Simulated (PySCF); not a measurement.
## Run report: C4H8S2, spin–spin coupling calculation

System: C4H8S2 (2-methyl-1,3-dithiolane).
Method: PBE0/aug-pcSseg-1 indirect spin-spin coupling, non-relativistic, IEF-PCM dichloromethane (PySCF 2.14.0).

The geometry comes from this level: GFN2-xTB. It belongs to a series of runs on one base structure; here: solvent dichloromethane; PBE0/aug-pcSseg-1. Figures and captions count atoms from 1; the log counts them from 0 in places.

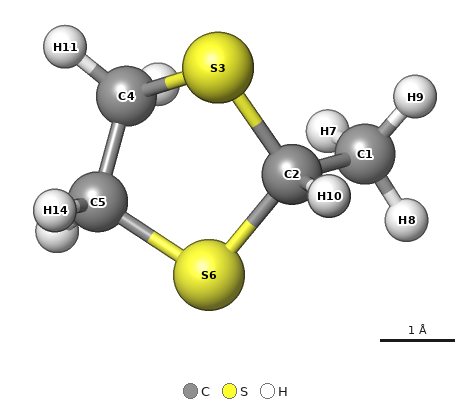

Fig. 1: The structure (ball-and-stick view, seen at a tilt; atoms are numbered from 1 in the order of the input).

## The input
```
{"job": {"kind": "j", "xc": "PBE0", "basis": "aug-pcSseg-1", "solvent": "dichloromethane"}, "charge": 0, "multiplicity": 1}
C      1.965957     0.040029     0.036309
C      0.888186    -0.343898     1.029703
S     -0.135489     1.077847     1.519983
C     -1.295706     0.856143     0.137598
C     -1.717016    -0.594840     0.151418
S     -0.222376    -1.635848     0.326955
H      1.527463     0.464086    -0.864468
H      2.539644    -0.841379    -0.242697
H      2.634370     0.774653     0.481033
H      1.322238    -0.751574     1.943321
H     -2.137562     1.525369     0.303979
H     -0.791261     1.123097    -0.791640
H     -2.210864    -0.887800    -0.773992
H     -2.368261    -0.806359     1.000357
```

The first line tells a small driver script what to run in PySCF; the rest is the geometry in Å.

Launched with:
```bash
OMP_NUM_THREADS=1 python <driver script> task.json out
```

## Log
```
coarse grid: 12552 points
cycle   1  E = -953.0551658627  dE =  6.332e-01  |g| = 2.790e-01  |ddm| = 6.023e+00
cycle   2  E = -953.0603040412  dE = -5.138e-03  |g| = 2.645e-01  |ddm| = 9.473e-01
cycle   3  E = -953.0774456829  dE = -1.714e-02  |g| = 3.263e-02  |ddm| = 4.093e-01
cycle   4  E = -953.0776406504  dE = -1.950e-04  |g| = 1.808e-02  |ddm| = 1.241e-01
cycle   5  E = -953.0777239710  dE = -8.332e-05  |g| = 4.628e-03  |ddm| = 5.010e-02
cycle   6  E = -953.0777293103  dE = -5.339e-06  |g| = 1.355e-03  |ddm| = 1.533e-02
final grid: 111304 points
cycle   7  E = -953.1191308113  dE = -2.614e-05  |g| = 1.112e-02  |ddm| = 1.384e-01
cycle   8  E = -953.1191045740  dE =  2.624e-05  |g| = 1.511e-02  |ddm| = 4.811e-02
cycle   9  E = -953.1191608159  dE = -5.624e-05  |g| = 1.058e-03  |ddm| = 2.916e-02
cycle  10  E = -953.1191610908  dE = -2.749e-07  |g| = 1.948e-04  |ddm| = 3.259e-03
cycle  11  E = -953.1191610993  dE = -8.466e-09  |g| = 7.485e-05  |ddm| = 5.569e-04
cycle  12  E = -953.1191611006  dE = -1.364e-09  |g| = 2.464e-05  |ddm| = 2.243e-04
cycle  13  E = -953.1191611008  dE = -1.617e-10  |g| = 3.933e-06  |ddm| = 7.088e-05
```

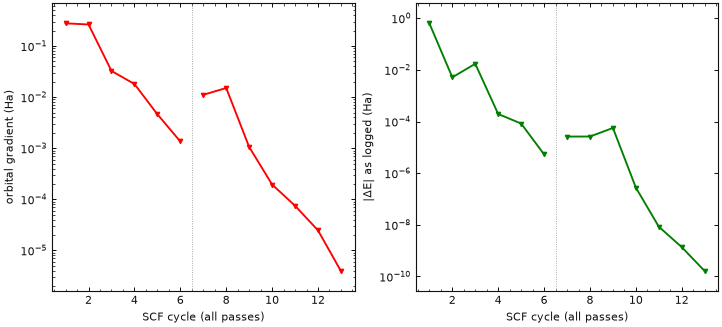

Fig. 2: Convergence of the self-consistent field: orbital gradient and size of the energy change against the SCF cycle. The dotted line marks the change from a coarse to the final integration grid. The first 6 cycles use a coarse grid, the final grid takes over at cycle 7, and the field converges after 13 cycles in all.

```
converged SCF energy = -953.1191611008

Indirect spin-spin couplings (Hz)
  i      j    bonds     total        FC       PSO       DSO        SD
  0 C    1 C    1     56.068    56.708    -0.900     0.260         -
  0 C    2 S    2      0.883     1.054    -0.175     0.003         -
  0 C    3 C    3     -0.155    -0.128    -0.034     0.007         -
  0 C    4 C    3     -0.148    -0.102    -0.007    -0.039         -
  0 C    5 S    2      2.950     3.100    -0.155     0.004         -
  0 C    6 H    1    146.026   144.154     1.052     0.821         -
  0 C    7 H    1    141.886   139.973     1.160     0.753         -
  0 C    8 H    1    141.826   139.928     1.149     0.749         -
  0 C    9 H    2     -1.082    -1.048     0.042    -0.077         -
  0 C   10 H    4     -0.414    -0.325     0.229    -0.317         -
  0 C   13 H    4      1.148     1.244     0.262    -0.358         -
  1 C    2 S    1    -10.662   -10.502    -0.216     0.056         -
  1 C    3 C    2      1.019     1.207    -0.252     0.063         -
  1 C    4 C    2      0.403     0.448    -0.082     0.037         -
  1 C    5 S    1    -10.511   -11.238     0.672     0.056         -
  1 C    6 H    2     -6.853    -6.897    -0.033     0.077         -
  1 C    7 H    2     -3.152    -3.254     0.052     0.050         -
  1 C    8 H    2     -3.140    -3.238     0.053     0.046         -
  1 C    9 H    1    168.949   167.629     0.080     1.239         -
  1 C   10 H    3      7.713     7.843     0.287    -0.417         -
  1 C   11 H    3      0.703     0.699    -0.166     0.170         -
  1 C   12 H    3      4.935     5.031     0.256    -0.351         -
  1 C   13 H    3     -0.184    -0.188     0.136    -0.132         -
  2 S    3 C    1     -7.945    -8.529     0.537     0.046         -
  2 S    4 C    2      0.139     0.872    -0.741     0.009         -
  2 S    6 H    3      0.782     0.899    -0.131     0.014         -
  2 S    7 H    3      3.999     4.174    -0.063    -0.111         -
  2 S    8 H    3      0.716     0.709    -0.008     0.015         -
  2 S    9 H    2      4.121     4.145    -0.021    -0.003         -
  2 S   10 H    2      4.584     4.376     0.231    -0.022         -
  2 S   11 H    2     -0.605    -0.452    -0.132    -0.020         -
  2 S   12 H    3      3.110     3.235    -0.004    -0.121         -
  2 S   13 H    3     -0.012     0.179    -0.198     0.006         -
  3 C    4 C    1     53.329    54.213    -1.151     0.268         -
  3 C    5 S    2     -0.985    -0.412    -0.580     0.007         -
  3 C    7 H    4     -0.209    -0.144     0.176    -0.242         -
  3 C    9 H    3      3.699     3.824     0.296    -0.421         -
  3 C   10 H    1    151.389   149.889     0.515     0.984         -
  3 C   11 H    1    162.446   160.909     0.477     1.061         -
  3 C   12 H    2     -2.322    -2.384     0.103    -0.041         -
  3 C   13 H    2     -4.224    -4.176    -0.040    -0.008         -
  4 C    5 S    1     -7.893    -9.042     1.103     0.046         -
  4 C    9 H    3      3.582     3.687     0.219    -0.325         -
  4 C   10 H    2     -2.447    -2.490     0.090    -0.047         -
  4 C   11 H    2     -2.919    -2.830    -0.084    -0.005         -
  4 C   12 H    1    154.207   152.734     0.504     0.970         -
  4 C   13 H    1    163.134   161.645     0.477     1.012         -
  5 S    6 H    3      0.594     0.748    -0.171     0.017         -
  5 S    7 H    3      0.810     0.746     0.040     0.025         -
  5 S    8 H    3      5.108     5.264    -0.047    -0.109         -
  5 S    9 H    2      2.977     3.018    -0.037    -0.004         -
  5 S   10 H    3      2.553     2.590     0.083    -0.120         -
  5 S   11 H    3      0.407     0.495    -0.086    -0.002         -
  5 S   12 H    2      4.228     4.037     0.213    -0.022         -
  5 S   13 H    2      0.658     0.898    -0.221    -0.019         -
  6 H    7 H    2    -13.836   -14.003     2.373    -2.205         -
  6 H    8 H    2    -13.419   -13.569     2.395    -2.246         -
  6 H    9 H    3     11.348    11.543     2.353    -2.548         -
  6 H   11 H    5      0.534    -0.108    -2.419     3.061         -
  6 H   13 H    5     -0.307    -0.014     0.955    -1.248         -
  7 H    8 H    2    -13.328   -13.407     2.544    -2.466         -
  7 H    9 H    3      2.802     2.580     0.368    -0.146         -
  7 H   11 H    5      0.214     0.231     0.460    -0.478         -
  7 H   12 H    5     -0.296    -0.015     0.663    -0.944         -
  7 H   13 H    5     -0.318     0.076     1.055    -1.449         -
  8 H    9 H    3      2.522     2.288     0.310    -0.076         -
  8 H   10 H    5     -0.193     0.117     0.928    -1.238         -
  8 H   11 H    5      0.262     0.251     0.163    -0.152         -
  9 H   10 H    4     -0.720    -0.188     1.465    -1.997         -
  9 H   11 H    4     -0.931    -0.511     1.371    -1.791         -
  9 H   12 H    4     -0.922    -0.391     1.478    -2.009         -
  9 H   13 H    4     -0.571    -0.301     0.534    -0.804         -
 10 H   11 H    2    -12.411   -12.692     2.241    -1.960         -
 10 H   12 H    3      1.305     1.212     0.846    -0.753         -
 10 H   13 H    3      3.652     3.378     0.112     0.162         -
 11 H   12 H    3      3.414     3.155     0.077     0.182         -
 11 H   13 H    3     10.226    10.433     2.320    -2.526         -
 12 H   13 H    2    -11.254   -11.524     2.312    -2.043         -
```

## Key numbers

- outcome: converged
- total energy: −953.119161 hartree
- HOMO: −6.58 eV
- LUMO: −0.13 eV
- dipole moment: 1.79 D
- hardware: 1 CPU thread, shared host
- wall time: 49 s
- peak memory: 1.1 GiB

## Notes

Settings chosen away from the usual ones: solvent dichloromethane; PBE0/aug-pcSseg-1.

Hardware: one thread of Arm Neoverse V2. The machine was shared with other jobs.
